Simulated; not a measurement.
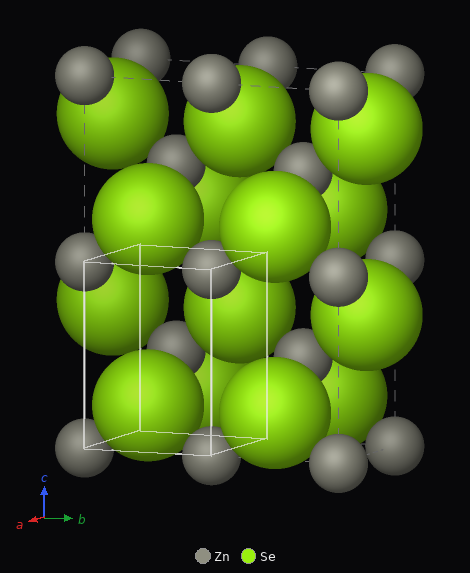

Space-filling representation of a periodic structure, projected from a general direction. Solid lines give the conventional unit cell, repeated here 1×2×2 times.

ZnSe, space group I-4m2 (No. 119), a = 4.09 Å, b = 4.09 Å, c = 5.53 Å, α = 90.00°, β = 90.00°, γ = 90.00°.

The numbers come from DFT, r2SCAN, plane waves, PAW, using plane waves up to 500 eV, k-points about 0.32 Å⁻¹ apart, no spin polarisation.

What is the band gap, if any?

A semiconductor at this level, with a gap of 1.70 eV, direct.

What value of the electronic dielectric constant results?

ε∞ averages 6.4.

Source of the structure: a structure type filled with these elements by a generator (whether the compound takes this form wasn't checked). The cell was then strained or its atoms displaced on purpose. It went into a calculation with the program.

Timing: the run behind this (2 atoms in its input) needed 94 s on 2 threads of AMD EPYC 7R13 (Zen 3), with a peak memory of 1.3 GiB. The host was shared, and the program was a development build.
